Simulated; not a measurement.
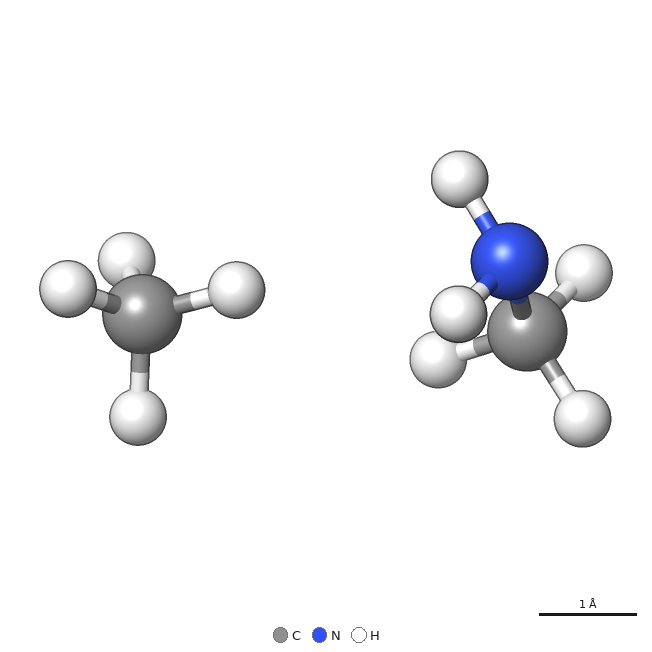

Rendered structure (ball-and-stick style).

The geometry was computed by an optimisation with PBE0-D4/def2-TZVP. No frequency run is at hand to confirm it as a minimum.

Identify the structure.

Formula C₂H₉N. Its SMILES string is `C.CN`. Judged by distances it falls into 2 fragments: CH5N, CH4. It has no ring. Among its groups: primary amine. Coordination: 2 C tetrahedral; 1 N trigonal pyramidal.

The PBE0-D4/def2-TZVP relaxation behind this (12 atoms in its input) took 31 s on 4 threads of Intel Xeon Platinum 8488C. The host was shared with other jobs. The program was a development build.
